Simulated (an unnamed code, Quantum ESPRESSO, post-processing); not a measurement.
# Gate doping of honeycomb InP, 1 layer, part 4 of 7

How rigid are the bands of honeycomb InP, 1 layer under field-effect doping?

Quantum ESPRESSO 7.5; plane-wave DFT, LDA, GBRV ultrasoft pseudopotentials; geometry by the unnamed code with PAW datasets.

So far. Step 3 (Self-consistent run: neutral sheet, no gate): The run needed 19 iterations to bring the estimated error under 1e-07 Ry. Step 6 (Bands along a path: neutral sheet, no gate): Along this path the valence top lies at K and the conduction bottom at Γ.

## Step 7: SCF with pw.x: charge -0.0313 e against a gate

gate = .true. adds a charged plate at zgate that balances tot_charge; a barrier (block_1 to block_2, block_height) keeps the electrons off it, and dipfield leaves the far side free of field. Negative tot_charge adds electrons. The total energies that the log prints beside a gate are not used here.

g1.in

```
&control
  prefix = 'g1'
  outdir = './out'
  pseudo_dir = './pseudo'
  calculation = 'scf'
  tprnfor = .true.
  tefield = .true.
  dipfield = .true.
  gate = .true.
/
&system
  ibrav = 0
  nat = 2
  ntyp = 2
  ecutwfc = 40
  ecutrho = 200
  occupations = 'smearing'
  smearing = 'fd'
  degauss = 0.004
  edir = 3
  emaxpos = 0.245778
  eopreg = 0.01
  eamp = 0.0
  zgate = 0.257778
  block = .true.
  block_1 = 0.168889
  block_2 = 0.346667
  block_height = 2.0
  tot_charge = -0.0313
  nbnd = 15
/
&electrons
  conv_thr = 1e-07
  mixing_beta = 0.4
  electron_maxstep = 120
  mixing_mode = 'local-TF'
  startingpot = 'file'
/
ATOMIC_SPECIES
  P   30.9738  p_lda_v1.5.uspp.F.UPF
  In  114.8180  in_lda_v1.4.uspp.F.UPF
CELL_PARAMETERS angstrom
  4.22035101947101 0.00000000000000 -0.00000000000000
  -2.11017550973551 3.65493119574945 -0.00000000000000
  -0.00000000000000 -0.00000000000000 22.50000000000000
ATOMIC_POSITIONS crystal
  P   0.666666666667 0.333333333333 0.488950774493
  In  0.333333333333 0.666666666667 0.511049225507
K_POINTS automatic
  12 12 1 0 0 0
```

The run is started by

```
$ cp -r out/g0.save out/g1.save
$ OMP_NUM_THREADS=1 mpirun -n 4 pw.x -nk 4 -in g1.in > g1.out
```

The log of the run:

```text
[banner, memory and clock lines left out]
Program PWSCF v.7.5 starts
[citation notice left out]

[...]
Message from routine setup:
[...]
bravais-lattice index     =            0
     lattice parameter (alat)  =       7.9753  a.u.
     unit-cell volume          =    2342.1079 (a.u.)^3
     number of atoms/cell      =            2
     number of atomic types    =            2
     number of electrons       =        18.03
     number of Kohn-Sham states=           15
     kinetic-energy cutoff     =      40.0000  Ry
     charge density cutoff     =     200.0000  Ry
     scf convergence threshold =      1.0E-07
     mixing beta               =       0.4000
     number of iterations used =            8  local-TF  mixing
     Exchange-correlation=  SLA  PZ   NOGX NOGC
                           (   1   1   0   0   0   0   0)

[...]
PseudoPot. # 1 for P  read from file:
     ./pseudo/p_lda_v1.5.uspp.F.UPF
     Pseudo is Ultrasoft + core correction, Zval =  5.0
     Generated by new atomic code, or converted to UPF format
     Using radial grid of  903 points,  6 beta functions with:
                l(1) =   0
                l(2) =   0
                l(3) =   1
                l(4) =   1
                l(5) =   2
                l(6) =   2
     Q(r) pseudized with  8 coefficients,  rinner =    1.300   1.300   1.300
                                                       1.300   1.300

     PseudoPot. # 2 for In read from file:
     ./pseudo/in_lda_v1.4.uspp.F.UPF
     Pseudo is Ultrasoft + core correction, Zval = 13.0
     Generated by new atomic code, or converted to UPF format
     Using radial grid of  889 points,  6 beta functions with:
                l(1) =   0
                l(2) =   0
                l(3) =   1
                l(4) =   1
                l(5) =   2
                l(6) =   2
     Q(r) pseudized with  6 coefficients,  rinner =    1.400   1.400   1.400
                                                       1.400   1.400

     atomic species   valence    mass     pseudopotential
     P                 5.00    30.97380     P ( 1.00)
     In               13.00   114.81800     In( 1.00)

      6 Sym. Ops. (no inversion) found

                                    s                        frac. trans.

      isym =  1     identity

 cryst.   s( 1) = (     1          0          0      )
                  (     0          1          0      )
                  (     0          0          1      )

 cart.    s( 1) = (  1.0000000  0.0000000  0.0000000 )
                  (  0.0000000  1.0000000  0.0000000 )
                  (  0.0000000  0.0000000  1.0000000 )

      isym =  2     120 deg rotation - cryst. axis [0,0,1]

 cryst.   s( 2) = (     0          1          0      )
                  (    -1         -1          0      )
                  (     0          0          1      )

 cart.    s( 2) = ( -0.5000000 -0.8660254  0.0000000 )
                  (  0.8660254 -0.5000000  0.0000000 )
                  (  0.0000000  0.0000000  1.0000000 )

      isym =  3     120 deg rotation - cryst. axis [0,0,-1]

 cryst.   s( 3) = (    -1         -1          0      )
                  (     1          0          0      )
                  (     0          0          1      )

 cart.    s( 3) = ( -0.5000000  0.8660254  0.0000000 )
                  ( -0.8660254 -0.5000000  0.0000000 )
                  (  0.0000000  0.0000000  1.0000000 )

      isym =  4     inv. 180 deg rotation - cart. axis [1,0,0]

 cryst.   s( 4) = (    -1          0          0      )
                  (     1          1          0      )
                  (     0          0          1      )

 cart.    s( 4) = ( -1.0000000 -0.0000000  0.0000000 )
                  (  0.0000000  1.0000000  0.0000000 )
                  (  0.0000000  0.0000000  1.0000000 )

      isym =  5     inv. 180 deg rotation - cryst. axis [0,1,0]

 cryst.   s( 5) = (     1          1          0      )
                  (     0         -1          0      )
                  (     0          0          1      )

 cart.    s( 5) = (  0.5000000  0.8660254  0.0000000 )
                  (  0.8660254 -0.5000000  0.0000000 )
                  (  0.0000000  0.0000000  1.0000000 )

      isym =  6     inv. 180 deg rotation - cryst. axis [1,1,0]

 cryst.   s( 6) = (     0         -1          0      )
                  (    -1          0          0      )
                  (     0          0          1      )

 cart.    s( 6) = (  0.5000000 -0.8660254  0.0000000 )
                  ( -0.8660254 -0.5000000  0.0000000 )
                  (  0.0000000  0.0000000  1.0000000 )

[...]
number of k points=    19  Fermi-Dirac smearing, width (Ry)=  0.0040
[...]
Dense  grid:   111677 G-vectors     FFT dimensions: (  36,  36, 192)

     Smooth grid:    79881 G-vectors     FFT dimensions: (  36,  36, 180)

     Adding charged plate to compensate the charge of the system - add_gatefield
     see PRB 89, 245406 (2014), works only for 2D systems perpendicular to z
                                i.e. 3rd lattice vector is (0,0,c)

        prefactor of the potential in [Ha a.u.]:    -0.003570
               position of the gate within cell:     0.25778
         ion-gate + gate-gate contribution to the total energy:    -1.014671
                         gate-gate contribution:     0.000792

[...]
------------------
[...]
negative rho (up, down):  2.799E-03 0.000E+00

[...]
Dipole               -0.0805 Ry au,         -0.2047 Debye
[...]
total energy              =    -149.53613940 Ry
     estimated scf accuracy    <       0.00003924 Ry

     iteration #  5     ecut=    40.00 Ry     beta= 0.40
[...]
[...]
------------------
[...]
negative rho (up, down):  1.947E-03 0.000E+00

[...]
Dipole               -0.0771 Ry au,         -0.1959 Debye
[...]
total energy              =    -149.53612989 Ry
     estimated scf accuracy    <       0.00002651 Ry

     iteration #  6     ecut=    40.00 Ry     beta= 0.40
[...]
[...]
------------------
[...]
negative rho (up, down):  1.244E-03 0.000E+00

[...]
Dipole               -0.0821 Ry au,         -0.2088 Debye
[...]
total energy              =    -149.53612211 Ry
     estimated scf accuracy    <       0.00000907 Ry

[...]
iteration #  9     ecut=    40.00 Ry     beta= 0.40
[...]
[...]
------------------
[...]
negative rho (up, down):  5.717E-04 0.000E+00

[...]
Dipole               -0.0997 Ry au,         -0.2535 Debye
[...]
total energy              =    -149.53611472 Ry
     estimated scf accuracy    <       0.00000081 Ry

     iteration # 10     ecut=    40.00 Ry     beta= 0.40
[...]
[...]
------------------
[...]
negative rho (up, down):  3.834E-04 0.000E+00

[...]
Dipole               -0.1016 Ry au,         -0.2582 Debye
[...]
total energy              =    -149.53611383 Ry
     estimated scf accuracy    <       0.00000028 Ry

     iteration # 11     ecut=    40.00 Ry     beta= 0.40
[...]
[...]
------------------
[...]
negative rho (up, down):  3.756E-04 0.000E+00

[...]
Dipole               -0.1015 Ry au,         -0.2580 Debye
[...]
total energy              =    -149.53611388 Ry
     estimated scf accuracy    <       0.00000019 Ry

     iteration # 12     ecut=    40.00 Ry     beta= 0.40
[...]
[...]
------------------
[...]
negative rho (up, down):  3.445E-04 0.000E+00

[...]
Dipole               -0.1017 Ry au,         -0.2586 Debye
[...]
End of self-consistent calculation

          k = 0.0000 0.0000 0.0000 (  9877 PWs)   bands (ev):

   -17.3231 -17.2118 -17.2118 -17.1010 -17.1010 -13.4057  -5.3495  -3.5262
    -3.5262  -2.4553   0.2647   1.5240   1.5240   1.5527   2.1409

     occupation numbers
     1.0000   1.0000   1.0000   1.0000   1.0000   1.0000   1.0000   1.0000
     1.0000   0.9999   0.0000   0.0000   0.0000   0.0000   0.0000

          k = 0.0000 0.0962 0.0000 (  9914 PWs)   bands (ev):

   -17.3217 -17.2125 -17.2078 -17.1025 -17.1003 -13.3465  -5.3710  -4.1684
    -3.6463  -1.8442   0.3213   1.3955   1.6271   1.7543   2.1983

     occupation numbers
     1.0000   1.0000   1.0000   1.0000   1.0000   1.0000   1.0000   1.0000
     1.0000   0.2088   0.0000   0.0000   0.0000   0.0000   0.0000

[...]
the Fermi energy is    -1.9167 ev

!    total energy              =    -149.53611386 Ry
     estimated scf accuracy    <       0.00000005 Ry
     smearing contrib. (-TS)   =      -0.00017138 Ry
     internal energy E=F+TS    =    -149.53594248 Ry

     The total energy is F=E-TS. E is the sum of the following terms:
     one-electron contribution =    -486.54092118 Ry
     hartree contribution      =     249.00604450 Ry
     xc contribution           =     -42.99754236 Ry
     ewald contribution        =     132.01109193 Ry
     electric field correction =       0.00005552 Ry
     gate field correction     =      -1.01467089 Ry

     convergence has been achieved in  12 iterations

     negative rho (up, down):  3.445E-04 0.000E+00

     Forces acting on atoms (cartesian axes, Ry/au):

     atom    1 type  1   force =     0.00000000    0.00000000    0.00777914
     atom    2 type  2   force =     0.00000000    0.00000000   -0.00777914
     The non-local contrib.  to forces
     atom    1 type  1   force =     0.00000000    0.00000000    0.19432457
     atom    2 type  2   force =     0.00000000   -0.00000000    0.06407860
     The ionic contribution  to forces
     atom    1 type  1   force =    -0.00000000    0.00000000   -4.68361004
     atom    2 type  2   force =     0.00000000   -0.00000000    4.68361004
     The local contribution  to forces
     atom    1 type  1   force =    -0.00000000    0.00000000    4.48382712
     atom    2 type  2   force =     0.00000000   -0.00000000   -4.80436296
     The core correction contribution to forces
     atom    1 type  1   force =     0.00000000   -0.00000000   -0.01094865
     atom    2 type  2   force =     0.00000000   -0.00000000   -0.01015327
     The Hubbard contrib.    to forces
     atom    1 type  1   force =     0.00000000    0.00000000    0.00000000
     atom    2 type  2   force =     0.00000000    0.00000000    0.00000000
     The SCF correction term to forces
     atom    1 type  1   force =    -0.00000000    0.00000000   -0.00000817
     atom    2 type  2   force =     0.00000001    0.00000000   -0.00048924

     Gate contribution to forces:
     atom    1 type  1   force =     0.00000000    0.00000000    0.01919561
     atom    2 type  2   force =     0.00000000    0.00000000    0.04580594

     Total force =     0.011001     Total SCF correction =     0.000489

[...]
```

Hardware: 4 MPI ranks of Arm Neoverse V2, shared host.

This step gave:

* Fermi energy: -1.917 eV

The run needed 12 iterations to bring the estimated error under 1e-07 Ry.

## Step 8: Valence density

g1.rho.in

```
&inputpp
  prefix = 'g1'
  outdir = './out'
  filplot = 'g1.rho.dat'
  plot_num = 0
/
```

The run is started by

```
$ OMP_NUM_THREADS=1 mpirun -n 4 pp.x -in g1.rho.in > g1.rho.out
```

Numbers from this step:

| Item | Value |
| --- | --- |
| electrons by integration | 18.03 e |

The density integrates to 18.031 electrons, as the 18.03 of the input ask.

## Step 9: Potential by pp.x

The potential should show the barrier, the kink at the plate, the step of the dipole correction and a flat far side.

g1.pot.in

```
&inputpp
  prefix = 'g1'
  outdir = './out'
  filplot = 'g1.pot.dat'
  plot_num = 11
/
```

The run is started by

```
$ OMP_NUM_THREADS=1 mpirun -n 4 pp.x -in g1.pot.in > g1.pot.out
```

The log of the run:

```text
[banner, memory and clock lines left out]
Program POST-PROC v.7.5 starts
[citation notice left out]

[...]
./out/g1.save/

[...]
negative rho (up, down):  3.445E-04 0.000E+00

     Adding external electric field

     Computed dipole along edir(3) :
        Dipole               -0.1017 Ry au,         -0.2586 Debye
        Dipole field         -0.0005 Ry au,

        Potential amp.        0.0460 Ry
        Total length         42.0936 bohr

     Calling punch_plot, plot_num =  11

     Adding external electric field

     Computed dipole along edir(3) :
        Dipole               -0.1017 Ry au,         -0.2586 Debye
        Dipole field         -0.0005 Ry au,

        Potential amp.        0.0460 Ry
        Total length         42.0936 bohr

     Writing data to file  g1.pot.dat
     Message from routine chdens:
     namelist plot not found or invalid, exiting
```

Electrostatic potential energy of an electron, with the sawtooth; zero at the Fermi level. The potential energy, planar mean by z:

| z (Å) | potential energy, planar mean (eV) |
| --- | --- |
| 0.0 | 3.55 |
| 2.5 | 3.55 |
| 5.0 | 30.8 |
| 7.5 | 30.8 |
| 10.0 | 2.05 |
| 12.5 | 0.839 |
| 15.0 | 3.55 |
| 17.5 | 3.55 |
| 20.0 | 3.55 |

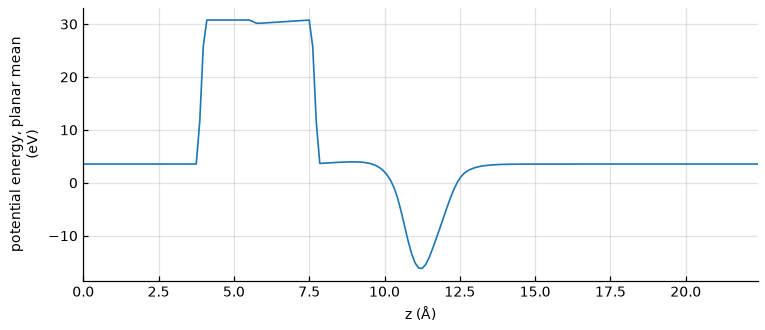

Potential energy, planar mean against z.

## Step 10: Induced charge

Planar mean against z:

| z (Å) | planar mean (e/Å³) |
| --- | --- |
| 4 | -6.6e-9 |
| 6 | -1.3e-6 |
| 8 | -5.5e-5 |
| 10 | 0.00135 |
| 12 | 9.5e-5 |
| 14 | -1.4e-5 |
| 16 | 1.1e-7 |

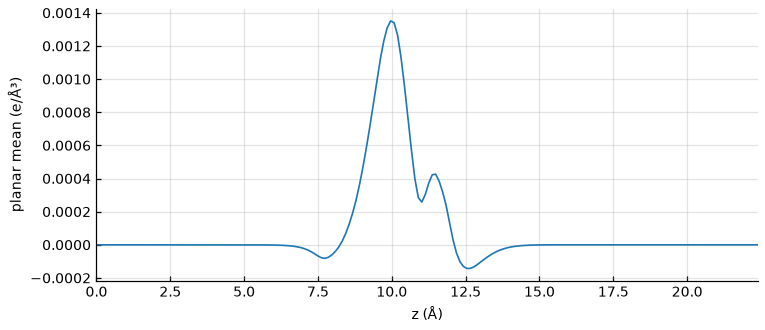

Planar mean against z.

Table of running integral, electrons below z by z:

| z (Å) | running integral, electrons below z (e/Å²) |
| --- | --- |
| 5.0 | -3.9e-8 |
| 7.5 | -3.2e-5 |
| 10.0 | 0.00111 |
| 12.5 | 0.00214 |
| 15.0 | 0.00203 |
| 17.5 | 0.00203 |
| 20.0 | 0.00203 |

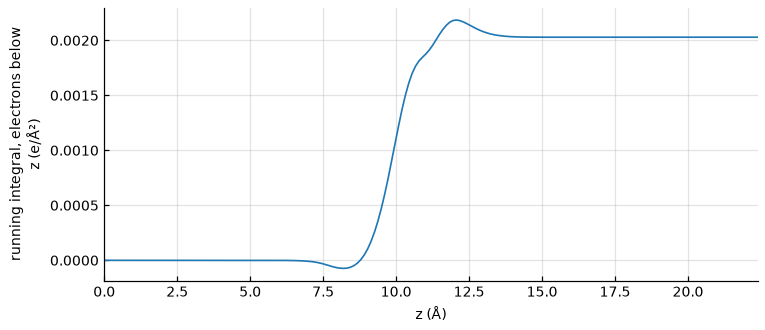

Running integral, electrons below z against z.

## Step 11: Ground state: charge -0.0939 e against a gate

g2.in is the input of step 7 with these lines changed:

```diff
@@ -1,3 +1,3 @@
 &control
-  prefix = 'g1'
+  prefix = 'g2'
   outdir = './out'
@@ -28,3 +28,3 @@
   block_height = 2.0
-  tot_charge = -0.0313
+  tot_charge = -0.0939
   nbnd = 15
```

The run is started by

```
$ cp -r out/g1.save out/g2.save
$ OMP_NUM_THREADS=1 mpirun -n 4 pw.x -nk 4 -in g2.in > g2.out
```

The log of the run:

```text
[banner, memory and clock lines left out]
Program PWSCF v.7.5 starts
[...]
Message from routine setup:
[...]
number of electrons       =        18.09
     number of Kohn-Sham states=           15
     kinetic-energy cutoff     =      40.0000  Ry
     charge density cutoff     =     200.0000  Ry
[...]
number of k points=    19  Fermi-Dirac smearing, width (Ry)=  0.0040
[...]
Dense  grid:   111677 G-vectors     FFT dimensions: (  36,  36, 192)
[...]
The initial density is read from file :
[...]
negative rho (up, down):  3.457E-04 0.000E+00
[...]
Starting wfcs are   13 randomized atomic wfcs +    2 random wfcs
[...]
negative rho (up, down):  2.529E-03 0.000E+00
[...]
estimated scf accuracy    <       0.03034988 Ry
[...]
negative rho (up, down):  9.349E-03 0.000E+00
[...]
estimated scf accuracy    <       0.01538035 Ry
[...]
negative rho (up, down):  9.448E-03 0.000E+00
[...]
estimated scf accuracy    <       0.00078440 Ry
[...]
negative rho (up, down):  8.636E-03 0.000E+00
[...]
estimated scf accuracy    <       0.00024080 Ry
[...]
negative rho (up, down):  5.786E-03 0.000E+00
[...]
estimated scf accuracy    <       0.00017558 Ry
[...]
negative rho (up, down):  3.726E-03 0.000E+00
[...]
estimated scf accuracy    <       0.00008316 Ry
[...]
negative rho (up, down):  2.561E-03 0.000E+00
[...]
estimated scf accuracy    <       0.00005023 Ry
[...]
negative rho (up, down):  1.509E-03 0.000E+00
[...]
estimated scf accuracy    <       0.00003054 Ry
[...]
negative rho (up, down):  1.234E-03 0.000E+00
[...]
estimated scf accuracy    <       0.00000466 Ry
[...]
negative rho (up, down):  5.868E-04 0.000E+00
[...]
estimated scf accuracy    <       0.00000434 Ry
[...]
negative rho (up, down):  5.177E-04 0.000E+00
[...]
estimated scf accuracy    <       0.00000040 Ry
[...]
negative rho (up, down):  3.505E-04 0.000E+00
[...]
Total length         42.0936 bohr
[...]
estimated scf accuracy    <       0.00000026 Ry
[...]
negative rho (up, down):  3.371E-04 0.000E+00
[...]
Computed dipole along edir(3) :
[...]
Dipole               -0.5610 Ry au,         -1.4259 Debye
        Dipole field         -0.0030 Ry au,
        Potential amp.        0.2534 Ry
        Total length         42.0936 bohr
[...]
the Fermi energy is    -1.4260 ev
!    total energy              =    -151.35785083 Ry
     estimated scf accuracy    <       0.00000008 Ry
     smearing contrib. (-TS)   =      -0.00010047 Ry
     internal energy E=F+TS    =    -151.35775036 Ry
[...]
one-electron contribution =    -487.45735458 Ry
     hartree contribution      =     250.15312274 Ry
     xc contribution           =     -43.03178929 Ry
     ewald contribution        =     132.01109193 Ry
     electric field correction =       0.00168864 Ry
     gate field correction     =      -3.03450980 Ry
     convergence has been achieved in  13 iterations
     negative rho (up, down):  3.371E-04 0.000E+00
[...]
Total force =     0.011984     Total SCF correction =     0.000931
[...]
```

Numbers from this step:

```
Fermi energy : -1.426 eV
```

## Step 12: Density by pp.x

g2.rho.in

```
&inputpp
  prefix = 'g2'
  outdir = './out'
  filplot = 'g2.rho.dat'
  plot_num = 0
/
```

The run is started by

```
$ OMP_NUM_THREADS=1 mpirun -n 4 pp.x -in g2.rho.in > g2.rho.out
```

Hardware: 4 MPI ranks.

This step gave:

* electrons by integration: 18.09 e

## Step 13: Potential by pp.x

plot_num = 11 writes the bare and Hartree potential. It leaves out exchange and correlation, which fade slowly, so it flattens close to the surface.

g2.pot.in

```
&inputpp
  prefix = 'g2'
  outdir = './out'
  filplot = 'g2.pot.dat'
  plot_num = 11
/
```

The run is started by

```
$ OMP_NUM_THREADS=1 mpirun -n 4 pp.x -in g2.pot.in > g2.pot.out
```

[end of part 4 of 7]

[Logs are printed without paths, hosts, clocks, repeated set-up lines and the standing remarks that a program may print on its own settings, such as how far it seeks lower states.]

[Hosts, paths, dates, database ids (printed as entryN), source tags and the programs' standing remarks are cut or masked in the printed files.]

[Maps of the electrostatic potential energy from the unnamed code leave out the sawtooth potential of an applied field or a dipole correction, so their vacuum need not be flat; planar profiles and work functions include it.]
